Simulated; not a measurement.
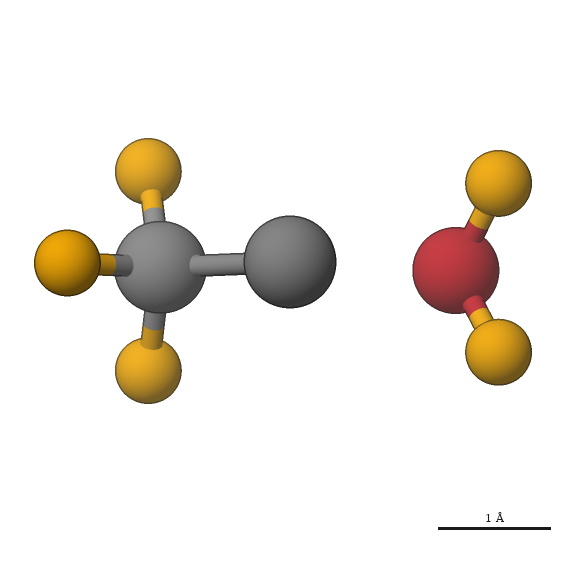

Ball-and-stick drawing of a structure. Every bond is drawn as one stick, whatever its order. Colours: carbon grey, oxygen red, hydrogen orange.

Charge 0, doublet. Computed geometry: PBE0-D4/def2-TZVP optimisation. No frequency run is at hand to confirm it as a minimum.

Which formula does it have?

Answer. C2H5O, 8 atoms: 2 carbon, 5 hydrogen and 1 oxygen. Judged by distances it falls into 2 fragments: C2H3, H2O.

How many atoms are distinct by symmetry?

Answer. 6: 1 C, 1 C, 1 O, 2 H, 2 H, 1 H.

What is the point group of this geometry?

Answer. Cs.

Count the bonded pairs by element.

Answer. 3 C–H, 2 O–H, 1 C–C. Sticks follow a distance rule.

Cost: the PBE0-D4/def2-TZVP run behind this (8 atoms in its input) took 24 s on 2 threads of Arm Neoverse V1. The host was shared with other jobs. The program was a development build.
